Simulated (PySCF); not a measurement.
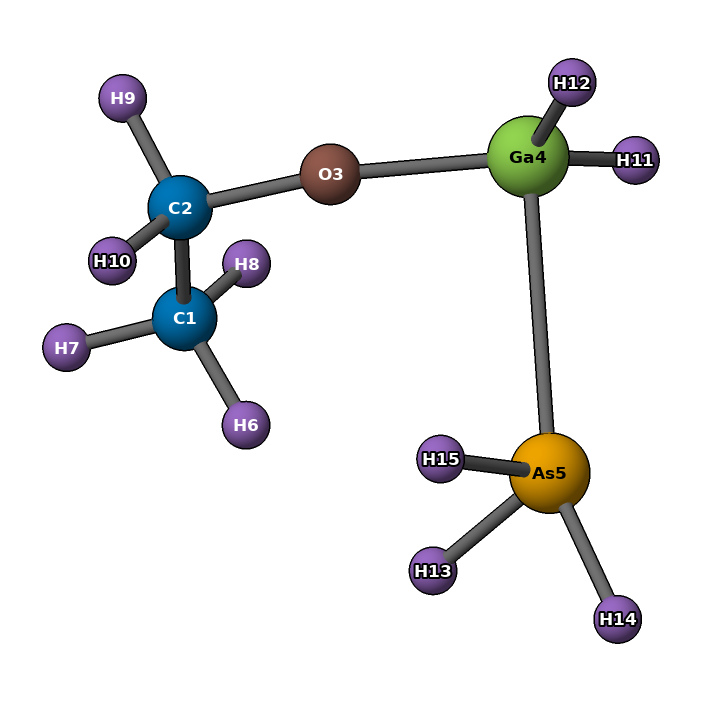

The questions are on isotropic NMR shieldings of the C atoms. Geometry: an image of a reaction path computed with GFN2-xTB, not a minimum. Level of theory: GIAO PBE0/pcSseg-1 NMR shielding, non-relativistic, gas phase (PySCF 2.14.0).

List the isotropic NMR shieldings of the C atoms.

| atom | σ (ppm) |
| --- | --- |
| C1 | 163.1 |
| C2 | 118.1 |

Time and hardware: the PBE0/pcSseg-1 NMR shielding run behind this needed 26 s of wall time on one thread of Intel Xeon Platinum 8375C. Shared host.
